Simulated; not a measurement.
# Geometry relaxation of Si$_{2}$NH$_{6}$ (part 1 of 2)

The run: geometry relaxation of Si$_{2}$NH$_{6}$, multiplicity 2, SMILES [SiH2]N[SiH3]. Method and program: HF/3-21G, UHF.

The geometry comes from this level: PBE0-D4/def2-TZVP. Figures and captions count atoms from 1; the log counts them from 0 in places.

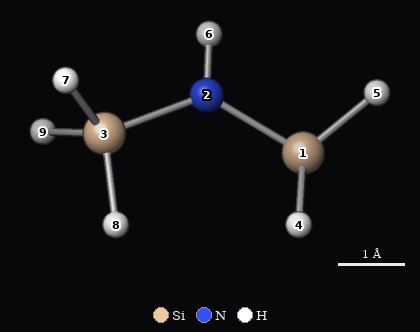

Fig. 1: The structure as given in the input (ball-and-stick view, seen at a tilt; atoms are numbered from 1 in the order of the input). Bond lengths as drawn: H–N 1.01 Å, H–Si 1.48 to 1.49 Å and N–Si 1.73 Å.

### Key numbers

| quantity | value |
| --- | --- |
| outcome | converged |
| total energy | −632.418765 hartree |
| basis functions | 47 |
| largest force | 0.001 eV/Å |
| ⟨S²⟩ | 0.753 |
| SCF solution under orbital rotations | stable |
| HOMO (either spin) | −8.25 eV |
| LUMO (either spin) | 1.56 eV |
| dipole moment | 1.05 D |
| hardware | 1 thread of Arm Neoverse V1, 112 GiB of memory available, shared host |
| wall time | 27 s |
| peak memory | 0.1 GiB |

### Input
```yaml
crystal:
  periodic: [false, false, false]
  atoms:
    - symbol: Si
      position_ang: [-1.200900, 0.925300, -0.948400]
    - symbol: N
      position_ang: [0.196900, 0.625800, 0.025200]
    - symbol: Si
      position_ang: [0.611700, -0.820500, 0.880200]
    - symbol: H
      position_ang: [-1.616500, -0.372000, -1.554500]
    - symbol: H
      position_ang: [-0.842900, 1.913400, -2.010900]
    - symbol: H
      position_ang: [0.764100, 1.439300, 0.222200]
    - symbol: H
      position_ang: [1.982600, -1.276500, 0.525400]
    - symbol: H
      position_ang: [-0.378200, -1.853400, 0.488500]
    - symbol: H
      position_ang: [0.571600, -0.627700, 2.355400]
basis:
  gaussian:
    orbitals: 3-21G.json
magnetization:
  spin_polarized: true
  initial_magnetization: 1
hamiltonian:
  xc: hf
relax:
  f_tol: 0.002
output: {orbitals: {seedname: orbitals}}
```

Launched with:
```bash
dft run input.yaml --threads 1 --pin off --max-ram 3480MiB --events-out events.jsonl --progress --plain --runs-dir runs
```

### Log
```
The last accepted step is kept in runs//last_step.txt (removed where the run ends without a failure and the disk answers)
Functional definition: HF
  name "HF"
  exchange = exact_x
  correlation = 0
576 factors; integrals over basis functions are off by at most 2.8e-4 eV
mean field evaluation 1: about -17207.3285 eV, gradient 1.8e1 eV
mean field evaluation 2: about -17207.3328 eV, gradient 1.8e1 eV
mean field evaluation 4: about -17208.9044 eV, gradient 1.8e0 eV
mean field evaluation 8: about -17208.9381 eV, gradient 2.6e-4 eV
mean field -17208.93813380 eV, -632.4168117799 hartree, gradient 2.5e-5 eV, S^2 0.753453; 0 other end points of the search recorded, 0 dependent functions left out
the calculation of the forces begins
reference -17208.93813380 eV, -632.4168117799 hartree; 21, 20 occupied and 26, 27 virtual orbitals, 576 factors
relax step   1: F+E_penalty+E_count = -17208.93813380 eV  Δ(F+E_penalty+E_count) = +0.000e0 eV  max|allowed force component| = 7.283e-1 eV/Å  Δτ_max = 0.0000 Å  (34 SCF iters, accepted)
these checks for a lower state are left out or cut short: starts, cluster_reference, orbital_swaps, neighbouring_geometries, increment
576 factors; integrals over basis functions are off by at most 2.9e-4 eV
mean field evaluation 16: about -17208.9654 eV, gradient 1.4e-4 eV
mean field -17208.96540388 eV, -632.4178139371 hartree, gradient 2.2e-5 eV, S^2 0.753443; 0 other end points of the search recorded, 0 dependent functions left out
[... from here on the field's lines of each further geometry are left out, up to the last ...]
relax step   2: F+E_penalty+E_count = -17208.96540388 eV  Δ(F+E_penalty+E_count) = -2.727e-2 eV  max|allowed force component| = 5.705e-1 eV/Å  Δτ_max = 0.0807 Å  (28 SCF iters, accepted)
relax step   3: F+E_penalty+E_count = -17208.98240804 eV  Δ(F+E_penalty+E_count) = -1.700e-2 eV  max|allowed force component| = 2.545e-1 eV/Å  Δτ_max = 0.0458 Å  (28 SCF iters, accepted)
relax step   4: F+E_penalty+E_count = -17208.98330266 eV  Δ(F+E_penalty+E_count) = -8.946e-4 eV  max|allowed force component| = 1.568e-1 eV/Å  Δτ_max = 0.0049 Å  (30 SCF iters, accepted)
relax step   5: F+E_penalty+E_count = -17208.98430628 eV  Δ(F+E_penalty+E_count) = -1.004e-3 eV  max|allowed force component| = 1.544e-2 eV/Å  Δτ_max = 0.0311 Å  (28 SCF iters, accepted)
relax step   6: F+E_penalty+E_count = -17208.98479738 eV  Δ(F+E_penalty+E_count) = -4.911e-4 eV  max|allowed force component| = 7.631e-2 eV/Å  Δτ_max = 0.0349 Å  (28 SCF iters, accepted)
relax step   7: F+E_penalty+E_count = -17208.98544516 eV  Δ(F+E_penalty+E_count) = -6.478e-4 eV  max|allowed force component| = 1.477e-1 eV/Å  Δτ_max = 0.0926 Å  (28 SCF iters, accepted)
relax step   8: F+E_penalty+E_count = -17208.98609955 eV  Δ(F+E_penalty+E_count) = -6.544e-4 eV  max|allowed force component| = 8.840e-2 eV/Å  Δτ_max = 0.0070 Å  (30 SCF iters, accepted)
relax step   9: F+E_penalty+E_count = -17208.98635535 eV  Δ(F+E_penalty+E_count) = -2.558e-4 eV  max|allowed force component| = 8.024e-2 eV/Å  Δτ_max = 0.0186 Å  (28 SCF iters, accepted)
relax step  10: F+E_penalty+E_count = -17208.98804185 eV  Δ(F+E_penalty+E_count) = -1.686e-3 eV  max|allowed force component| = 1.098e-1 eV/Å  Δτ_max = 0.0909 Å  (28 SCF iters, accepted)
relax step  11: F+E_penalty+E_count = -17208.98867423 eV  Δ(F+E_penalty+E_count) = -6.324e-4 eV  max|allowed force component| = 9.073e-2 eV/Å  Δτ_max = 0.0446 Å  (28 SCF iters, accepted)
relax step  12: F+E_penalty+E_count = -17208.98930113 eV  Δ(F+E_penalty+E_count) = -6.269e-4 eV  max|allowed force component| = 5.152e-2 eV/Å  Δτ_max = 0.0588 Å  (28 SCF iters, accepted)
relax step  13: F+E_penalty+E_count = -17208.98960312 eV  Δ(F+E_penalty+E_count) = -3.020e-4 eV  max|allowed force component| = 2.100e-2 eV/Å  Δτ_max = 0.0380 Å  (28 SCF iters, accepted)
relax step  14: F+E_penalty+E_count = -17208.98968972 eV  Δ(F+E_penalty+E_count) = -8.660e-5 eV  max|allowed force component| = 2.264e-2 eV/Å  Δτ_max = 0.0152 Å  (28 SCF iters, accepted)
relax step  15: F+E_penalty+E_count = -17208.98973044 eV  Δ(F+E_penalty+E_count) = -4.072e-5 eV  max|allowed force component| = 1.254e-2 eV/Å  Δτ_max = 0.0094 Å  (29 SCF iters, accepted)
relax step  16: F+E_penalty+E_count = -17208.98970711 eV  Δ(F+E_penalty+E_count) = +2.333e-5 eV  max|allowed force component| = 6.860e-2 eV/Å  Δτ_max = 0.0183 Å  (27 SCF iters, rejected (line search))
relax step  17: F+E_penalty+E_count = -17208.98979750 eV  Δ(F+E_penalty+E_count) = -6.706e-5 eV  max|allowed force component| = 1.252e-2 eV/Å  Δτ_max = 0.0089 Å  (28 SCF iters, accepted)
relax step  18: F+E_penalty+E_count = -17208.98995376 eV  Δ(F+E_penalty+E_count) = -1.563e-4 eV  max|allowed force component| = 7.168e-2 eV/Å  Δτ_max = 0.0407 Å  (26 SCF iters, accepted)
relax step  19: F+E_penalty+E_count = -17208.99005743 eV  Δ(F+E_penalty+E_count) = -1.037e-4 eV  max|allowed force component| = 8.776e-2 eV/Å  Δτ_max = 0.0311 Å  (27 SCF iters, accepted)
relax step  20: F+E_penalty+E_count = -17208.99020844 eV  Δ(F+E_penalty+E_count) = -1.510e-4 eV  max|allowed force component| = 6.636e-2 eV/Å  Δτ_max = 0.0266 Å  (27 SCF iters, accepted)
relax step  21: F+E_penalty+E_count = -17208.99038494 eV  Δ(F+E_penalty+E_count) = -1.765e-4 eV  max|allowed force component| = 4.607e-2 eV/Å  Δτ_max = 0.0279 Å  (27 SCF iters, accepted)
relax step  22: F+E_penalty+E_count = -17208.99036134 eV  Δ(F+E_penalty+E_count) = +2.360e-5 eV  max|allowed force component| = 5.266e-2 eV/Å  Δτ_max = 0.0366 Å  (27 SCF iters, rejected (line search))
relax step  23: F+E_penalty+E_count = -17208.99061176 eV  Δ(F+E_penalty+E_count) = -2.268e-4 eV  max|allowed force component| = 1.990e-2 eV/Å  Δτ_max = 0.0180 Å  (27 SCF iters, accepted)
relax step  24: F+E_penalty+E_count = -17208.99081540 eV  Δ(F+E_penalty+E_count) = -2.036e-4 eV  max|allowed force component| = 2.941e-2 eV/Å  Δτ_max = 0.0496 Å  (27 SCF iters, accepted)
relax step  25: F+E_penalty+E_count = -17208.99091302 eV  Δ(F+E_penalty+E_count) = -9.761e-5 eV  max|allowed force component| = 3.740e-2 eV/Å  Δτ_max = 0.0601 Å  (27 SCF iters, accepted)
relax step  26: F+E_penalty+E_count = -17208.99103340 eV  Δ(F+E_penalty+E_count) = -1.204e-4 eV  max|allowed force component| = 2.477e-2 eV/Å  Δτ_max = 0.0066 Å  (29 SCF iters, accepted)
relax step  27: F+E_penalty+E_count = -17208.99110368 eV  Δ(F+E_penalty+E_count) = -7.028e-5 eV  max|allowed force component| = 2.877e-2 eV/Å  Δτ_max = 0.0145 Å  (28 SCF iters, accepted)
relax step  28: F+E_penalty+E_count = -17208.99119231 eV  Δ(F+E_penalty+E_count) = -8.864e-5 eV  max|allowed force component| = 2.674e-2 eV/Å  Δτ_max = 0.0483 Å  (27 SCF iters, accepted)
relax step  29: F+E_penalty+E_count = -17208.99119491 eV  Δ(F+E_penalty+E_count) = -2.600e-6 eV  max|allowed force component| = 2.787e-2 eV/Å  Δτ_max = 0.0479 Å  (27 SCF iters, accepted)
relax step  30: F+E_penalty+E_count = -17208.99125560 eV  Δ(F+E_penalty+E_count) = -6.068e-5 eV  max|allowed force component| = 9.962e-3 eV/Å  Δτ_max = 0.0124 Å  (28 SCF iters, accepted)
relax step  31: F+E_penalty+E_count = -17208.99126524 eV  Δ(F+E_penalty+E_count) = -9.644e-6 eV  max|allowed force component| = 3.773e-3 eV/Å  Δτ_max = 0.0014 Å  (18 SCF iters, accepted)
relax step  32: F+E_penalty+E_count = -17208.99127081 eV  Δ(F+E_penalty+E_count) = -5.572e-6 eV  max|allowed force component| = 3.821e-3 eV/Å  Δτ_max = 0.0064 Å  (29 SCF iters, accepted)
relax step  33: F+E_penalty+E_count = -17208.99127627 eV  Δ(F+E_penalty+E_count) = -5.458e-6 eV  max|allowed force component| = 6.384e-3 eV/Å  Δτ_max = 0.0083 Å  (28 SCF iters, accepted)
relax step  34: F+E_penalty+E_count = -17208.99127871 eV  Δ(F+E_penalty+E_count) = -2.440e-6 eV  max|allowed force component| = 4.775e-3 eV/Å  Δτ_max = 0.0041 Å  (29 SCF iters, accepted)
relax step  35: F+E_penalty+E_count = -17208.99128039 eV  Δ(F+E_penalty+E_count) = -1.675e-6 eV  max|allowed force component| = 3.038e-3 eV/Å  Δτ_max = 0.0070 Å  (29 SCF iters, accepted)
relax step  36: F+E_penalty+E_count = -17208.99128096 eV  Δ(F+E_penalty+E_count) = -5.749e-7 eV  max|allowed force component| = 1.688e-3 eV/Å  Δτ_max = 0.0036 Å  (29 SCF iters, accepted)
the calculation of the forces begins
reference -17208.99128122 eV, -632.4187649115 hartree; 21, 20 occupied and 26, 27 virtual orbitals, 576 factors
relax step  37: F+E_penalty+E_count = -17208.99128122 eV  Δ(F+E_penalty+E_count) = -2.545e-7 eV  max|allowed force component| = 4.423e-4 eV/Å  Δτ_max = 0.0024 Å  (29 SCF iters, accepted)
```

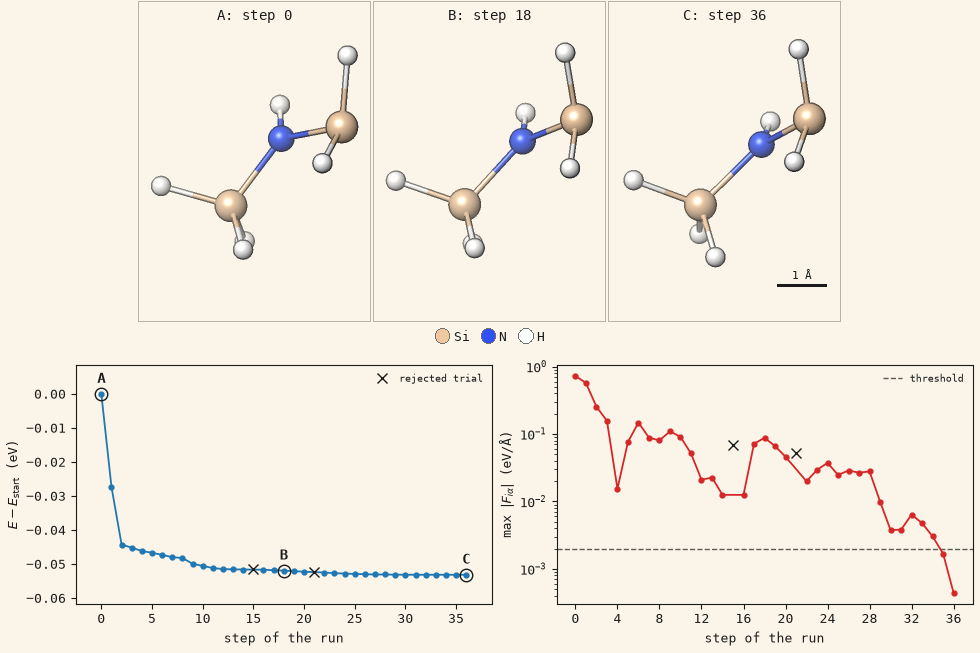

Fig. 2: Frames of the relaxation (ball-and-stick view, seen at a tilt) above the curves, on which the letters mark them (the first geometry is step 0 here and step 1 in the log).

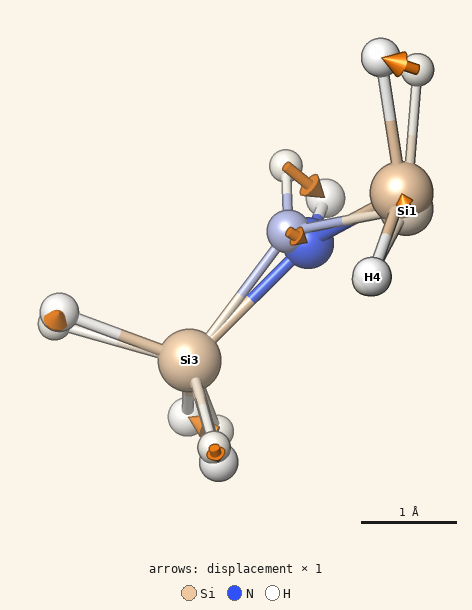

Fig. 3: Start (faint) and end (solid) with the displacements as orange arrows, at true length (ball-and-stick view, seen at a tilt). The two geometries are laid on each other by the best rigid fit. H6 moves most after the best rigid fit: 0.59 Å. Largest moves by element: H 0.59 Å, N 0.27 Å, Si 0.19 Å. Among the contacts that change: N2–Si3 1.731 → 1.758 Å, N2–H6 1.011 → 1.007 Å. Among the angles that change: N2–Si1–H5 108.7° → 114.0°, N2–Si3–H9 112.0° → 109.1°, N2–Si3–H7 111.1° → 114.0°. Over 36 geometry steps the energy falls by 0.053 eV. The largest force component goes from 0.73 to 0.00044 eV/Å. The line search rejected the trial steps at points 15, 21 (counted from 0) and went back. (Atoms are counted from 1 in the order of the input.)

```
576 factors; integrals over basis functions are off by at most 3.0e-4 eV
mean field -17208.99128122 eV, -632.4187649115 hartree, gradient 2.6e-5 eV, S^2 0.752875; 1 other end points of the search recorded, 0 dependent functions left out
the calculation of the forces begins
reference -17208.99128122 eV, -632.4187649115 hartree; 21, 20 occupied and 26, 27 virtual orbitals, 576 factors
Total energy: -17208.99128122 eV, -632.4187649115 hartree
Atom 0 at    -1.116568     0.995843    -1.098779 Å, force    -0.000328    -0.000362    -0.000171 eV/Å
Atom 1 at     0.022828     0.698471     0.205713 Å, force    -0.000136     0.000075    -0.000219 eV/Å
Atom 2 at     0.618119    -0.824079     0.853552 Å, force    -0.000053    -0.000417    -0.000025 eV/Å
Atom 3 at    -1.642519    -0.321152    -1.556913 Å, force     0.000143     0.000118     0.000043 eV/Å
Atom 4 at    -0.529683     1.723347    -2.265210 Å, force     0.000012     0.000012    -0.000044 eV/Å
Atom 5 at     0.387356     1.523491     0.652670 Å, force     0.000367     0.000442     0.000389 eV/Å
Atom 6 at     1.850046    -1.327090     0.183196 Å, force    -0.000399     0.000054     0.000273 eV/Å
Atom 7 at    -0.431743    -1.866657     0.710003 Å, force     0.000276     0.000139    -0.000097 eV/Å
Atom 8 at     0.930564    -0.648474     2.298867 Å, force     0.000120    -0.000061    -0.000148 eV/Å
Dipole moment:     0.025436     0.182900     0.115388 e Å
```

### Trajectory as extended XYZ (Å, eV, eV/Å), 37 frames, from step=1 to step=37
```
9
Properties=species:S:1:pos:R:3:forces:R:3 step=1 energy=-17208.93813
Si   -1.2009    0.9253   -0.9484   -0.5076   0.1639  -0.6487
N     0.1969    0.6258    0.0252    0.3599   0.7283   0.4178
Si    0.6117   -0.8205    0.8802    0.4019  -0.4695   0.2701
H    -1.6165   -0.3720   -1.5545   -0.1088   0.0503  -0.0593
H    -0.8429    1.9134   -2.0109   -0.1188   0.0100  -0.0521
H     0.7641    1.4393    0.2222   -0.0283  -0.1873  -0.1026
H     1.9826   -1.2765    0.5254    0.0156  -0.1215   0.0463
H    -0.3782   -1.8534    0.4885    0.0158  -0.0858   0.0645
H     0.5716   -0.6277    2.3554   -0.0297  -0.0885   0.0640
9
Properties=species:S:1:pos:R:3:forces:R:3 step=2 energy=-17208.96540
Si   -1.1991    0.9391   -0.9918   -0.4538   0.1190  -0.0007
N     0.1521    0.6538    0.0861    0.5705   0.2603  -0.2866
Si    0.6301   -0.8189    0.8995   -0.0828  -0.2093   0.3493
H    -1.6538   -0.3445   -1.6009    0.0689   0.0233  -0.0247
H    -0.8617    1.9328   -2.0565    0.1057  -0.0793   0.0103
H     0.7805    1.4418    0.1953   -0.2529  -0.1871   0.0841
H     1.9940   -1.2939    0.5345    0.0072   0.0732  -0.0640
H    -0.3470   -1.8756    0.5329   -0.0085  -0.0121  -0.0521
H     0.5933   -0.6809    2.3839    0.0457   0.0120  -0.0156
9
Properties=species:S:1:pos:R:3:forces:R:3 step=3 energy=-17208.98241
Si   -1.2116    0.9448   -0.9819   -0.0783   0.0128  -0.0640
N     0.1774    0.6404    0.0505    0.1910   0.2545   0.0588
Si    0.6300   -0.8240    0.9029    0.0290  -0.1093   0.0534
H    -1.6566   -0.3357   -1.6033   -0.0089   0.0114   0.0041
H    -0.8629    1.9276   -2.0523    0.0165  -0.0093   0.0085
H     0.7706    1.4455    0.2111   -0.1468  -0.2017  -0.0343
H     1.9958   -1.2961    0.5423    0.0068   0.0231  -0.0064
H    -0.3456   -1.8800    0.5287   -0.0102  -0.0058  -0.0058
H     0.5912   -0.6687    2.3851    0.0007   0.0243  -0.0143
9
Properties=species:S:1:pos:R:3:forces:R:3 step=4 energy=-17208.98330
Si   -1.2130    0.9460   -0.9830   -0.0187   0.0070  -0.0246
N     0.1770    0.6399    0.0511    0.1006   0.1568   0.0320
Si    0.6307   -0.8263    0.9034    0.0138  -0.0456   0.0207
H    -1.6607   -0.3334   -1.6042   -0.0079   0.0053   0.0051
H    -0.8592    1.9265   -2.0536    0.0108  -0.0048   0.0038
H     0.7685    1.4439    0.2134   -0.1009  -0.1387  -0.0243
H     1.9978   -1.2938    0.5419    0.0022   0.0118  -0.0038
H    -0.3452   -1.8825    0.5292   -0.0001  -0.0028  -0.0010
H     0.5926   -0.6666    2.3849    0.0001   0.0109  -0.0078
9
Properties=species:S:1:pos:R:3:forces:R:3 step=5 energy=-17208.98431
Si   -1.2112    0.9547   -0.9864   -0.0027  -0.0029  -0.0021
N     0.1709    0.6416    0.0564    0.0009  -0.0020   0.0112
Si    0.6313   -0.8281    0.9008   -0.0115  -0.0100  -0.0072
H    -1.6787   -0.3265   -1.5885   -0.0039   0.0002   0.0074
H    -0.8377    1.9114   -2.0702    0.0041   0.0091  -0.0154
H     0.7570    1.4429    0.2287   -0.0047   0.0023  -0.0010
H     2.0011   -1.2833    0.5361    0.0106  -0.0038  -0.0064
H    -0.3392   -1.8894    0.5248    0.0088   0.0068  -0.0003
H     0.5951   -0.6696    2.3814   -0.0017   0.0003   0.0138
9
Properties=species:S:1:pos:R:3:forces:R:3 step=6 energy=-17208.98480
Si   -1.2084    0.9636   -0.9897    0.0111  -0.0018   0.0010
N     0.1650    0.6452    0.0633   -0.0413  -0.0763  -0.0041
Si    0.6318   -0.8287    0.8984   -0.0198   0.0078  -0.0238
H    -1.6972   -0.3213   -1.5669    0.0029   0.0062   0.0102
H    -0.8166    1.8935   -2.0915   -0.0051  -0.0006  -0.0113
H     0.7471    1.4455    0.2448    0.0360   0.0681   0.0133
H     2.0040   -1.2736    0.5294    0.0095  -0.0062   0.0000
H    -0.3322   -1.8933    0.5156    0.0067   0.0082   0.0017
H     0.5950   -0.6771    2.3797    0.0000  -0.0053   0.0129
9
Properties=species:S:1:pos:R:3:forces:R:3 step=7 energy=-17208.98544
Si   -1.1994    0.9876   -0.9967    0.0525  -0.0225  -0.0687
N     0.1527    0.6557    0.0801   -0.0892  -0.1477  -0.0220
Si    0.6329   -0.8297    0.8894   -0.0205   0.0367  -0.0356
H    -1.7440   -0.3083   -1.5045    0.0279   0.0698   0.0273
H    -0.7660    1.8427   -2.1501   -0.0475  -0.0591   0.0551
H     0.7232    1.4560    0.2886    0.0749   0.1333   0.0327
H     2.0129   -1.2495    0.5160   -0.0060  -0.0105   0.0059
H    -0.3160   -1.9005    0.4872    0.0076   0.0117   0.0000
H     0.5920   -0.7002    2.3731    0.0003  -0.0116   0.0054
9
Properties=species:S:1:pos:R:3:forces:R:3 step=8 energy=-17208.98610
Si   -1.1971    0.9875   -0.9960    0.0335  -0.0110  -0.0636
N     0.1553    0.6574    0.0804   -0.0539  -0.0884  -0.0133
Si    0.6331   -0.8290    0.8885   -0.0108   0.0222  -0.0276
H    -1.7441   -0.3083   -1.4990    0.0250   0.0555   0.0262
H    -0.7696    1.8380   -2.1539   -0.0337  -0.0502   0.0494
H     0.7248    1.4595    0.2912    0.0398   0.0785   0.0196
H     2.0131   -1.2508    0.5177   -0.0055  -0.0066   0.0053
H    -0.3160   -1.8975    0.4816    0.0056   0.0084   0.0011
H     0.5889   -0.7031    2.3726    0.0000  -0.0084   0.0027
9
Properties=species:S:1:pos:R:3:forces:R:3 step=9 energy=-17208.98636
Si   -1.1968    0.9915   -0.9950    0.0802  -0.0410  -0.0149
N     0.1545    0.6592    0.0826   -0.0416   0.0030   0.0000
Si    0.6331   -0.8280    0.8858   -0.0226   0.0211  -0.0369
H    -1.7419   -0.3084   -1.4807   -0.0218   0.0206   0.0011
H    -0.7629    1.8222   -2.1610   -0.0312  -0.0081   0.0085
H     0.7216    1.4625    0.2985    0.0265   0.0555   0.0127
H     2.0131   -1.2475    0.5139    0.0025  -0.0122   0.0114
H    -0.3173   -1.8900    0.4692    0.0019  -0.0249   0.0089
H     0.5849   -0.7076    2.3698    0.0061  -0.0141   0.0093
9
Properties=species:S:1:pos:R:3:forces:R:3 step=10 energy=-17208.98804
Si   -1.1776    1.0098   -1.0042    0.0214  -0.0359  -0.0376
N     0.1527    0.6754    0.0980    0.0308   0.1098   0.0086
Si    0.6348   -0.8255    0.8735    0.0021  -0.0125   0.0059
H    -1.7847   -0.2931   -1.4088    0.0152   0.0655   0.0010
H    -0.7324    1.7616   -2.2215   -0.0210  -0.0470   0.0474
H     0.7032    1.4846    0.3467   -0.0504  -0.0736  -0.0182
H     2.0209   -1.2327    0.5101    0.0022  -0.0002  -0.0041
H    -0.3027   -1.8880    0.4293    0.0000  -0.0101  -0.0013
H     0.5742   -0.7384    2.3600   -0.0004   0.0042  -0.0017
```
